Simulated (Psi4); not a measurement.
# CH4O2 (SMILES OCO) at B3LYP/6-31G(d) (Cartesian functions)

What is the vertical ionisation energy of CH4O2 at B3LYP/6-31G* (Cartesian functions)? 

Program for the calculation: Psi4 1.11.

2 further runs of the same task are left out: 2 set aside as unsound or not needed. Runs told in other sessions of the task aren't counted.

## Step 1: Starting point

CH4O2 has 7 atoms, charge 0, and is taken as a singlet. SMILES: `OCO`. The shape is that of a PBE0-D4/def2-TZVP optimisation. This is one conformer, not always the lowest.

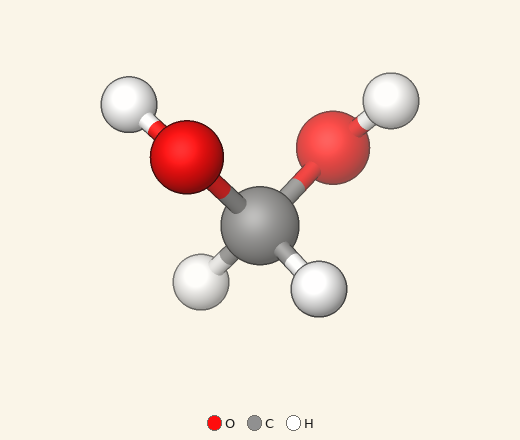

The structure, seen from a chosen angle (oxygen red, carbon grey, hydrogen white).

## Step 2: Energy and forces at B3LYP/6-31G(d) (Cartesian functions)

input.in reads:

```
memory 2200 MB

molecule {
  O
  C 1 1.396428
  O 2 1.396434 1 112.93141
  H 1 0.962165 2 107.91772 3 61.70393
  H 2 1.094946 1 111.99529 4 -56.90604
  H 2 1.094941 5 109.52101 3 -120.56382
  H 3 0.962168 2 107.91717 6 -56.90652
  units angstrom
  symmetry c1
}

set {
  basis 6-31G*
  puream false
  e_convergence 1e-09
  d_convergence 1e-08
  scf_type pk
  dft_radial_points 99
  dft_spherical_points 590
}

E, wfn = gradient('b3lyp', return_wfn=True)
print_variables()
```

Started as:

```sh
$ psi4 -i input.in -o input.out -n 1
```

input.out:

```text
[...]
  Running in c1 symmetry.
[...]
  Nuclear repulsion =   81.844887332254444
[...]
  Multiplicity = 1
[...]
  Nalpha       = 13
  Nbeta        = 13
[...]
    Number of basis functions: 53
[...]
   @RKS iter   1:  -190.73644535708337   -2.19402e-01   1.35093e-02 DIIS/ADIIS
[...]
   @RKS iter  11:  -190.93605611577121    0.00000e+00   1.23803e-09 DIIS
[...]
    Orbital Energies [Eh]
    ---------------------
    Doubly Occupied:
       1A    -19.150108     2A    -19.150105     3A    -10.276929
       4A     -1.063128     5A     -0.996063     6A     -0.674209
       7A     -0.558586     8A     -0.473644     9A     -0.456798
      10A     -0.408635    11A     -0.322166    12A     -0.305797
      13A     -0.278476
[...]
  @RKS Final Energy:  -190.93605611577121
   => Energetics <=
    Nuclear Repulsion Energy =             81.8448873322544443
    One-Electron Energy =                -423.3153360760516648
    Two-Electron Energy =                 170.0554082998128251
    DFT Exchange-Correlation Energy =     -19.5210156717868486
    Empirical Dispersion Energy =           0.0000000000000000
    VV10 Nonlocal Energy =                  0.0000000000000000
    Total Energy =                       -190.9360561157712084
[...]
 Multipole Moments:
 ------------------------------------------------------------------------------------
     Multipole            Electronic (a.u.)      Nuclear  (a.u.)        Total (a.u.)
 ------------------------------------------------------------------------------------
 L = 1.  Multiply by 2.5417464519 to convert [e a0] to [Debye]
 Dipole X            :          0.0000004           -0.0000008           -0.0000004
 Dipole Y            :         -0.7579351            0.6525295           -0.1054056
 Dipole Z            :         -0.5023303            0.4324546           -0.0698757
 Magnitude           :                                                    0.1264632
[...]
  -Total Gradient:
     Atom            X                  Y                   Z
    ------   -----------------  -----------------  -----------------
       1       -0.008654700699    -0.005515085882     0.006230507209
       2        0.000002689736    -0.002846337404    -0.001889838499
       3        0.008651906475     0.003587777608    -0.007504402710
       4        0.007227455494     0.004276470015     0.001604035597
       5        0.001229154267    -0.000782739052    -0.001693704525
       6       -0.001231586243    -0.001866590403    -0.000061595842
       7       -0.007224918713     0.003142658811     0.003312450068
[...]
```

Run time: 11 s. Hardware: 1 thread of AMD EPYC 7B13 (Zen 3), shared host; peak memory 0.82 GiB.

## Step 3: The doublet cation: the energy at UB3LYP/6-31G(d) (Cartesian functions)

input.json reads:

```json
{
 "schema_name": "qcschema_input",
 "schema_version": 1,
 "molecule": {
  "schema_name": "qcschema_molecule",
  "schema_version": 2,
  "symbols": ["O", "C", "O", "H", "H", "H", "H"],
  "geometry": [-1.95938143, 1.05202943, 0.59830619, -0.16497309, -0.75044804, -0.10510657, 2.24968116, 0.2684167, -0.41337759, -2.0630896, 2.28694656, -0.73217439, -0.62062385, -1.62960532, -1.92192706, -0.21726181, -2.18185889, 1.38809832, 2.77568642, 0.95453846, 1.18616219],
  "molecular_charge": 1,
  "molecular_multiplicity": 2,
  "fix_symmetry": "c1",
  "fix_com": true,
  "fix_orientation": true
 },
 "driver": "energy",
 "model": {
  "method": "b3lyp",
  "basis": "6-31G*"
 },
 "keywords": {
  "reference": "uks",
  "puream": false,
  "e_convergence": 1e-09,
  "d_convergence": 1e-08,
  "scf_type": "pk",
  "dft_radial_points": 99,
  "dft_spherical_points": 590,
  "maxiter": 100,
  "scf_properties": ["MAYER_INDICES", "LOWDIN_CHARGES", "MULLIKEN_CHARGES"]
 }
}
```

Started as:

```sh
$ psi4 --qcschema input.json -n 1 --memory 2200MB
```

stdout (excerpt; [...] marks lines left out):

```text
[...]
  Running in c1 symmetry.
[...]
  Nuclear repulsion =   81.844903153130929
[...]
  Multiplicity = 2
[...]
  Nalpha       = 13
  Nbeta        = 12
[...]
    Number of basis functions: 53
[...]
   @UKS iter   1:  -190.46240448157241    5.46403e-02   8.41362e-03 ADIIS/DIIS
[...]
   @UKS iter  14:  -190.54285978060960   -4.29168e-12   8.35328e-09 DIIS
[...]
   @S^2 Observed:                7.557042473E-01
[...]
  @UKS Final Energy:  -190.54285978060960
   => Energetics <=
    Nuclear Repulsion Energy =             81.8449031531309288
    One-Electron Energy =                -414.8330550216124379
    Two-Electron Energy =                 161.6299689764441325
    DFT Exchange-Correlation Energy =     -19.1846768885722270
    Empirical Dispersion Energy =           0.0000000000000000
    VV10 Nonlocal Energy =                  0.0000000000000000
    Total Energy =                       -190.5428597806096036
  UHF NO Occupations:
  HONO-2 :   11  A 1.9998029
  HONO-1 :   12  A 1.9977843
[...]
 Multipole Moments:
 ------------------------------------------------------------------------------------
     Multipole            Electronic (a.u.)      Nuclear  (a.u.)        Total (a.u.)
 ------------------------------------------------------------------------------------
 L = 1.  Multiply by 2.5417464519 to convert [e a0] to [Debye]
 Dipole X            :         -1.1416123            1.2072705            0.0656581
 Dipole Y            :         -5.1922697            5.4909016            0.2986319
 Dipole Z            :         -0.7271277            0.7689484            0.0418208
 Magnitude           :                                                    0.3086113
[...]
  Mulliken Charges: (a.u.)
   Center  Symbol    Alpha    Beta     Spin     Total
       1     O     4.39791  3.93666  0.46125 -0.33457
       2     C     2.95947  2.96998 -0.01051  0.07054
       3     O     4.39792  3.93665  0.46127 -0.33456
       4     H     0.24882  0.25634 -0.00752  0.49484
       5     H     0.37353  0.32202  0.05151  0.30445
       6     H     0.37353  0.32202  0.05151  0.30445
       7     H     0.24882  0.25634 -0.00752  0.49484
   Total alpha = 13.00000, Total beta = 12.00000, Total charge =  1.00000
  Lowdin Charges: (a.u.)
[...]
```

The result, in JSON:

```text
{
 "driver": "energy",
 "model": {
  "method": "b3lyp",
  "basis": "6-31G*"
 },
 "success": true,
 "return_result": -190.5428597806096,
 "properties": {
  "calcinfo_nbasis": 53,
  "calcinfo_nmo": 53,
  "calcinfo_nalpha": 13,
  "calcinfo_nbeta": 12,
  "calcinfo_natom": 7,
  "nuclear_repulsion_energy": 81.84490315313093,
  "return_energy": -190.5428597806096,
  "scf_one_electron_energy": -414.83305502161244,
  "scf_two_electron_energy": 161.62996897644413,
  "scf_xc_energy": -19.184676888572227,
  "scf_dipole_moment": [0.06565812078312927, 0.2986318747147747, 0.04182076204985019],
  "scf_total_energy": -190.5428597806096,
  "scf_iterations": 14
 }
}
```

It took 18 s on 1 thread of AMD EPYC 7B13 (Zen 3), shared host; peak memory 0.81 GiB.

## Step 4: Summary of results

Level: B3LYP/6-31G* (Cartesian functions).

| quantity | value |
| --- | --- |
| singlet CH4O2: total energy | -190.93606 Eh |
| singlet CH4O2: dipole moment | 0.32 D |
| singlet CH4O2: HOMO energy | -7.58 eV |
| singlet CH4O2: LUMO energy | 2.12 eV |
| singlet CH4O2: HOMO–LUMO gap | 9.70 eV |
| singlet CH4O2: largest force on an atom | 0.617 eV/Å |
| doublet cation: total energy | -190.54286 Eh |
| doublet cation: HOMO energy (highest over α and β) | -16.25 eV |
| doublet cation: LUMO energy (lowest over α and β) | -13.82 eV |
| doublet cation: ⟨S²⟩ | 0.756 |
| vertical ionisation energy (to the doublet cation) | 10.699 eV |

In words: The vertical ionisation energy comes to 10.70 eV (247 kcal/mol). The largest force (singlet CH4O2) is 0.62 eV/Å: the shape isn't a stationary point for this species at this level. −ε(HOMO) before ionisation, 7.58 eV, is 3.12 eV below this ionisation energy. Mulliken charges (doublet cation) run from -0.33 on O1 to +0.49 on H4.
